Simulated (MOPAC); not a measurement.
**SiNH2ClF (SMILES N[Si](F)Cl) at PM6-D3H4**

What is the adiabatic ionisation energy of SiNH2ClF at PM6-D3H4? 

The results are computed with MOPAC 23.2.5.

14 further runs of the same task are left out: 14 set aside as unsound or not needed.

**1. The structure to begin with**

The species is SiNH2ClF (6 atoms), meant as a doublet with charge 0. As SMILES, `N[Si](F)Cl`. All atoms were displaced at random from a relaxed shape. The run starts from this shape.

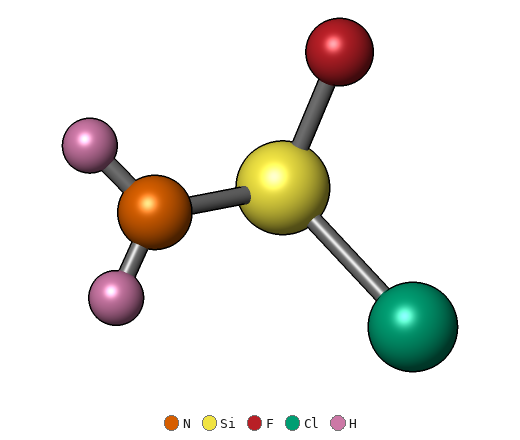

The structure, seen from a chosen angle (nitrogen orange, silicon yellow, fluorine red, chlorine teal, hydrogen pink).

**2. A geometry optimisation at PM6-D3H4**

Input file clfh2nsi.mop:

```
pm6-d3h4 precise disp cycles=300 gradients ef gnorm=0.05 uhf threads=1 aux(precision=6)
ClFH2NSi
N[Si](F)Cl
N     -0.448041 1     0.753767 1     0.060266 1
Si     0.432491 1    -0.590941 1    -0.496892 1
F      1.977881 1    -0.363549 1    -0.047935 1
Cl    -0.328195 1    -2.269386 1     0.491554 1
H     -1.451824 1     0.733636 1     0.077995 1
H     -0.110527 1     1.671002 1    -0.140078 1
```

The run is started by

```bash
$ mopac clfh2nsi.mop
```

clfh2nsi.out:

```text
MOPAC v23.2.5
PM6-D3H4 CALCULATION RESULTS
[...]
 *  GNORM      - EXIT WHEN GRADIENT NORM DROPS BELOW 0.050
[...]
           Empirical Formula: H2 N Si F Cl  =     6 atoms
      MOLECULAR POINT GROUP   :   C1
[...]
 CYCLE:     1 TIME:   0.023 TIME LEFT:  2.00D  GRAD.:    80.262 HEAT: -101.0573
[...]
 CYCLE:    27 TIME:   0.008 TIME LEFT:  2.00D  GRAD.:     0.018 HEAT: -114.9230
[...]
     SCF FIELD WAS ACHIEVED
[...]
                              SUM =       -114.92301 KCAL/MOL = FINAL HEAT OF FORMATION
          TOTAL ENERGY            =      -1008.21170 EV
          ELECTRONIC ENERGY       =      -2239.41782 EV
          CORE-CORE REPULSION     =       1231.20612 EV
          COSMO AREA              =        109.28 SQUARE ANGSTROMS
          COSMO VOLUME            =         96.40 CUBIC ANGSTROMS
          GRADIENT NORM           =          0.01848          =       0.00754 PER ATOM
          IONIZATION POTENTIAL    =          7.200691 EV
          ALPHA SOMO LUMO (EV)    =         -7.201  0.555
          BETA  SOMO LUMO (EV)    =        -10.804 -1.415
          NO. OF ALPHA ELECTRONS  =         13
          NO. OF BETA  ELECTRONS  =         12
          MOLECULAR WEIGHT        =         98.5594         POINT GROUP:  Cs
[...]
                             CARTESIAN COORDINATES
   1    N       -0.488121051     0.860993329    -0.112044678
   2   Si        0.423810249    -0.549393459    -0.018741861
   3    F        1.947004470    -0.459464038    -0.239674402
   4   Cl       -0.263093367    -2.345895148     0.351460343
   5    H       -1.505758922     0.861681308     0.026396964
   6    H       -0.113410974     1.794102465    -0.306841046
           Empirical Formula: H2 N Si F Cl  =     6 atoms
      MOLECULAR POINT GROUP   :   Cs
[...]
              NET ATOMIC CHARGES AND DIPOLE CONTRIBUTIONS
  ATOM NO.   TYPE          CHARGE      No. of ELECS.   s-Pop       p-Pop       d-Pop
    1          N          -0.517522        5.5175     1.47631     4.04121
    2         Si           0.347645        3.6524     1.24279     1.03319     1.37638
    3          F          -0.253366        7.2534     1.92389     5.32948
    4         Cl          -0.081959        7.0820     1.99047     5.08968     0.00181
    5          H           0.253659        0.7463     0.74634
    6          H           0.251543        0.7485     0.74846
 DIPOLE           X         Y         Z       TOTAL
 POINT-CHG.    -2.316     1.643     0.062     2.840
 HYBRID         0.203     0.528    -0.109     0.576
 SUM           -2.114     2.171    -0.047     3.030
[...]
                    (S**2)  =    0.752019
[...]
 * JOB ENDED NORMALLY *
[...]
```

It took 0.37 s on 1 thread of AMD EPYC 7R43 (Zen 3), shared host.

Step by step:

```tsv
step	energy from the first frame kept (eV)	largest force (eV/Å)
0	0.0000	2.4417
2	-0.4813	1.0587
4	-0.5408	0.6920
6	-0.5771	0.2364
8	-0.5941	0.1754
10	-0.5985	0.0774
12	-0.5995	0.0402
14	-0.6003	0.0573
16	-0.6007	0.0240
18	-0.6008	0.0363
20	-0.6012	0.0393
22	-0.6013	0.0109
24	-0.6013	0.0021
26	-0.6013	0.0006
```

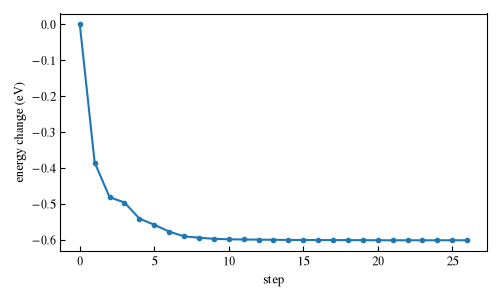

Energy along the run.

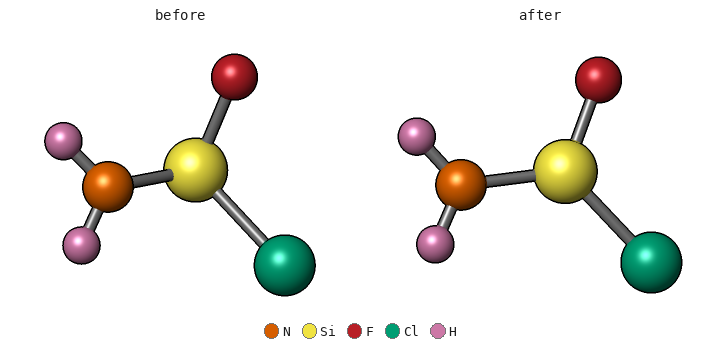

Before and after, at one scale.

After the run. Bond lengths: N1–Si2 1.682 Å, Si2–F3 1.542 Å, Si2–Cl4 1.959 Å, N1–H5 1.027 Å, N1–H6 1.024 Å. Angles: N1–Si2–F3 118.6°, N1–Si2–Cl4 126.1°, F3–Si2–Cl4 115.3°, Si2–N1–H5 122.0°, Si2–N1–H6 125.2°, H5–N1–H6 112.8°.

**3. The singlet cation: a structure relaxation at PM6-D3H4**

Input file input.mop:

```
PM6-D3H4 CHARGE=1 GNORM=0.05 DISP CYCLES=300 AUX(PRECISION=6) THREADS=1


N     -0.488121 +1     0.860993 +1    -0.112045 +1
Si     0.423810 +1    -0.549393 +1    -0.018742 +1
F      1.947004 +1    -0.459464 +1    -0.239674 +1
Cl    -0.263093 +1    -2.345895 +1     0.351460 +1
H     -1.505759 +1     0.861681 +1     0.026397 +1
H     -0.113411 +1     1.794102 +1    -0.306841 +1
```

The run is started by

```bash
$ mopac input.mop
```

input.out:

```text
MOPAC v23.2.5
PM6-D3H4 CALCULATION RESULTS
[...]
 *  GNORM      - EXIT WHEN GRADIENT NORM DROPS BELOW 0.050
[...]
           Empirical Formula: H2 N Si F Cl  =     6 atoms
      MOLECULAR POINT GROUP   :   Cs
[...]
 CYCLE:     1 TIME:   0.023 TIME LEFT:  2.00D  GRAD.:    41.450 HEAT:  49.38006
[...]
 CYCLE:    20 TIME:   0.000 TIME LEFT:  2.00D  GRAD.:     0.040 HEAT:  48.44204
[...]
     SCF FIELD WAS ACHIEVED
[...]
                              SUM =         48.44204 KCAL/MOL = FINAL HEAT OF FORMATION
          TOTAL ENERGY            =      -1001.12528 EV
          ELECTRONIC ENERGY       =      -2241.98669 EV
          CORE-CORE REPULSION     =       1240.86141 EV
          COSMO AREA              =        108.55 SQUARE ANGSTROMS
          COSMO VOLUME            =         95.67 CUBIC ANGSTROMS
          GRADIENT NORM           =          0.03996          =       0.01631 PER ATOM
          IONIZATION POTENTIAL    =         16.239951 EV
          HOMO LUMO ENERGIES (EV) =        -16.240 -6.972
          NO. OF FILLED LEVELS    =         12
          MOLECULAR WEIGHT        =         98.5594         POINT GROUP:  Cs
[...]
                             CARTESIAN COORDINATES
   1    N       -0.485880930     0.828597936    -0.107339615
   2   Si        0.422472646    -0.557464655    -0.017003202
   3    F        1.941220720    -0.469529560    -0.237592689
   4   Cl       -0.256633062    -2.306318864     0.344491850
   5    H       -1.517095813     0.848028709     0.029126967
   6    H       -0.116569578     1.780106869    -0.303999764
           Empirical Formula: H2 N Si F Cl  =     6 atoms
      MOLECULAR POINT GROUP   :   Cs
[...]
              NET ATOMIC CHARGES AND DIPOLE CONTRIBUTIONS
  ATOM NO.   TYPE          CHARGE      No. of ELECS.   s-Pop       p-Pop       d-Pop
    1          N          -0.548083        5.5481     1.47166     4.07642
    2         Si           1.077807        2.9222     0.81489     1.01526     1.09205
    3          F          -0.237082        7.2371     1.92427     5.31281
    4         Cl           0.109964        6.8900     1.99173     4.89579     0.00252
    5          H           0.299131        0.7009     0.70087
    6          H           0.298263        0.7017     0.70174
 DIPOLE           X         Y         Z       TOTAL
 POINT-CHG.    -2.747     2.506    -0.012     3.718
 HYBRID         0.452     0.540    -0.144     0.719
 SUM           -2.295     3.045    -0.155     3.816
[...]
 * JOB ENDED NORMALLY *
[...]
```

Run time: 0.22 s. Hardware: 1 thread of AMD EPYC 7R43 (Zen 3), shared host.

Step by step:

```tsv
step	energy from the first frame kept (eV)	largest force (eV/Å)
0	0.0000	1.1781
1	-0.0028	1.4480
2	-0.0373	0.4819
3	-0.0387	0.2980
4	-0.0402	0.0471
5	-0.0404	0.0431
6	-0.0405	0.0239
7	-0.0406	0.0173
8	-0.0406	0.0121
9	-0.0406	0.0096
10	-0.0406	0.0067
11	-0.0406	0.0078
12	-0.0407	0.0088
13	-0.0407	0.0103
14	-0.0407	0.0049
15	-0.0407	0.0038
16	-0.0407	0.0037
17	-0.0407	0.0028
18	-0.0407	0.0016
19	-0.0407	0.0010
```

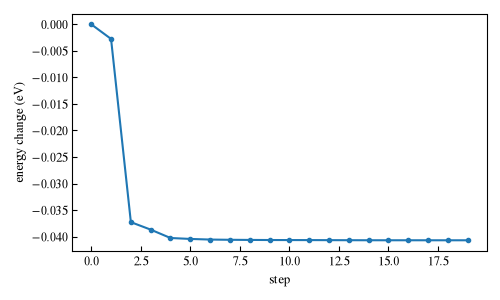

Energy along the run.

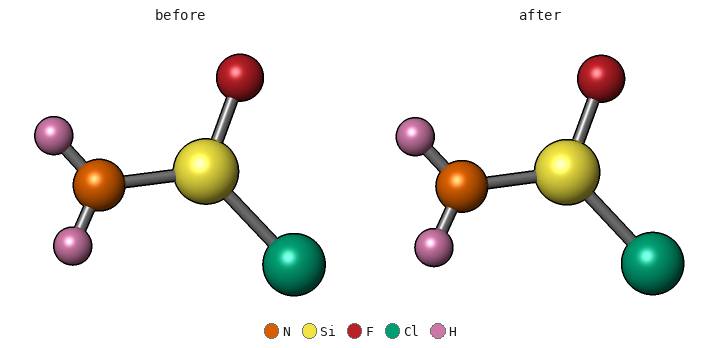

Before and after, at one scale.

After the run. Bond lengths: N1–Si2 1.660 Å, Si2–F3 1.537 Å, Si2–Cl4 1.911 Å, N1–H5 1.040 Å, N1–H6 1.039 Å. Angles: N1–Si2–F3 119.0°, N1–Si2–Cl4 125.5°, F3–Si2–Cl4 115.5°, Si2–N1–H5 123.4°, Si2–N1–H6 125.5°, H5–N1–H6 111.1°.

**4. What came out**

At PM6-D3H4:

```
                                                               quantity            value
                               run 1, PM6-D3H4: total energy at the end     -37.05110 Eh
                                         run 1, PM6-D3H4: dipole moment           3.03 D
                            run 1, PM6-D3H4: HOMO energy (over α and β)         -7.20 eV
                            run 1, PM6-D3H4: LUMO energy (over α and β)         -1.42 eV
                                     run 1, PM6-D3H4: dispersion energy     -1.29 kJ/mol
                                     run 1, PM6-D3H4: heat of formation  -114.9 kcal/mol
                                                  run 1, PM6-D3H4: ⟨S²⟩            0.752
                                singlet cation: total energy at the end     -36.79068 Eh
                                            singlet cation: HOMO energy        -16.24 eV
                                            singlet cation: LUMO energy         -6.97 eV
                                          singlet cation: HOMO–LUMO gap          9.27 eV
                                      singlet cation: dispersion energy     -1.25 kJ/mol
                                      singlet cation: heat of formation    48.4 kcal/mol
adiabatic ionisation energy (to the singlet cation, no zero-point term)         7.084 eV
```

**Reading.** The adiabatic ionisation energy (to the singlet cation, no zero-point term) is 7.08 eV (684 kJ/mol). The optimisation (run 1, PM6-D3H4) took 26 steps and changed the energy by -0.601 eV. The optimisation (singlet cation) took 19 steps and changed the energy by -0.041 eV.
